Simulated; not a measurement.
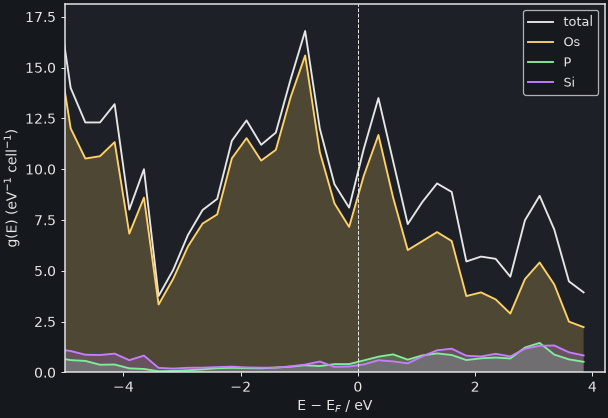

Density of states. Energies are counted from the Fermi level. The partial curves are projected on Löwdin-orthogonalised atomic shells.

System: Si2POs5, space group I4/mcm, 16 atoms in the cell.

Method: DFT with r2SCAN, PAW plane waves, no spin polarisation, 7×7×7 k mesh, 500 eV cutoff.

> What is the density of states at the Fermi level?

It is a metal. The density of states at the Fermi level is about 9.6 per eV and cell (mean within 0.25 eV), or 0.6 per atom.

> What carries the states at the Fermi level?

By projected weight, the states within 0.3 eV of the Fermi level are Os almost alone.

The structure was built from a prototype or by substitution, so it need not be a known phase. The atoms aren't at rest in this cell (largest force 3.5 eV/Å), so the relaxed material can differ. The cell is at 22 GPa in this functional. Spin-orbit coupling is left out, which matters for Os.

Cost: the run behind this (16 atoms in its input) needed 4.1 min on one thread (processor not recorded). Command: `dft run input.yaml --threads 1 --pin off --max-ram 2560MiB --backend cpu --events-out ev --progress --plain --runs-dir out`. The program was a development build.
